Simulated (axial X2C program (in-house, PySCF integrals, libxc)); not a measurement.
# Relativistic diatomic calculation, with input and output: AgSi

AgSi, single determinant with Ω = 3/2 (not the lowest found). Computed at this level: PBE0, two-component X2C with atomic mean-field Coulomb and Gaunt terms, Ag dyall-cv3z, Si dyall-v3z (cores contracted) (axial X2C program (in-house, PySCF integrals, libxc)).

## The input
```
{"zs": [47, 14], "q": 0, "bas": ["dyall-cv3z", "dyall-v3z"], "levels": ["PBE0", "HF", "BP86"], "cc": true, "r0": 2.44, "thr": -2.0, "nmax": 90, "npts": 10, "nst": 2, "ntry": 6}
```

The line is the task of a batch: nuclear charges, charge, bases, the levels to run, a first guess of the distance and further settings. This report covers PBE0 with spin-orbit coupling. The log is that of the reference distance 2.389 Å.

Launched within a batch (the task file carries these settings):
```bash
python <driver script> task.json out
```

## Output
```
two-component X2C + atomic mean field  PBE0
basis functions 196  fitting functions 958  grid points 5078
iter        total energy     max residual
   1      -5600.441932388     1.89e+01
   2      -5601.499758229     1.46e+01
   3      -5602.514277314     1.76e+00
   4      -5602.776534278     1.51e+00
   5      -5602.802407397     5.07e-01
   6      -5602.807830035     2.98e-01
   7      -5602.810796560     1.10e-01
   8      -5602.811391703     9.25e-02
   9      -5602.811579100     1.98e-02
  10      -5602.811592953     7.98e-03
  11      -5602.811598869     2.93e-03
  12      -5602.811599536     1.31e-03
  13      -5602.811599659     3.71e-04
  14      -5602.811599678     1.08e-04
  15      -5602.811599683     5.03e-05
  16      -5602.811599684     4.13e-05
  17      -5602.811599685     2.79e-05
  18      -5602.811599686     3.83e-05
  19      -5602.811599686     2.36e-05
  20      -5602.811599686     1.13e-05
converged
one-electron -8015.71707652  Coulomb 2441.05157738  exact exchange -42.07228626  xc functional -128.96110229  nuclear repulsion 145.75077639  atomic mean-field constant -2.86348837
```

## The points of the curve

| R (Å) | E (hartree) | dipole (D; origin at the first atom, positive when the second is positive) | highest filled (eV) | lowest empty (eV) |
| --- | --- | --- | --- | --- |
| 2.246 | −5602.808422 | −1.61 | −5.19 | −3.38 |
| 2.317 | −5602.810870 | −1.59 | −5.21 | −3.37 |
| 2.389 | −5602.811600 | −1.55 | −5.22 | −3.38 |
| 2.473 | −5602.810833 | −1.49 | −5.25 | −3.38 |
| 2.556 | −5602.808810 | −1.43 | −5.27 | −3.38 |

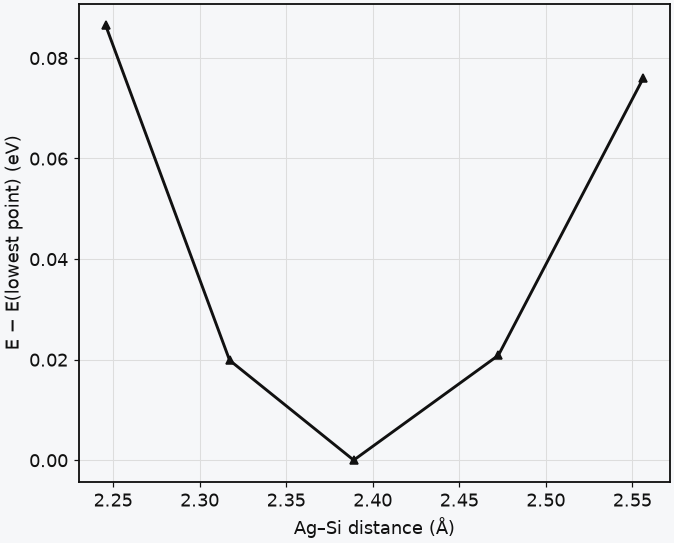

*Energy at 5 bond lengths, for one set of occupations held fixed; the line joins the points.*

A polynomial of degree 3 through 5 points gives rₑ = 2.390 Å, ωₑ = 289.1 cm⁻¹ and Bₑ = 0.1331 cm⁻¹. The minimum lies 1.72 eV below Ag + Si, each computed as one determinant at the same level.

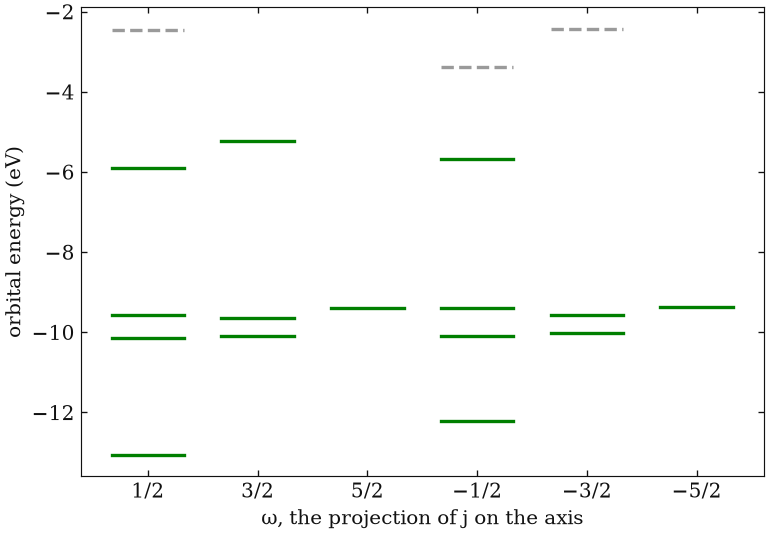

*Orbital energies near the frontier at 2.39 Å, filled (solid) and empty (dashed).*

The highest filled spinor (3/2; 83 % Si p, 9 % Ag p) lies at −5.22 eV, the lowest empty one (−1/2; 81 % Si p, 12 % Ag p) at −3.38 eV.

## Summary

- outcome: converged
- bond length rₑ: 2.390 Å
- ωₑ: 289.1 cm⁻¹
- energy at the minimum: −5602.81160 hartree
- depth below the fragments: 1.72 eV
- hardware: 1 thread of Intel Xeon (Sapphire Rapids), 192 GiB of memory available, shared host
- wall time: 19 s
- peak memory: 0.91 GiB

## Notes

Limits: 5 of the 10 points asked for were kept.
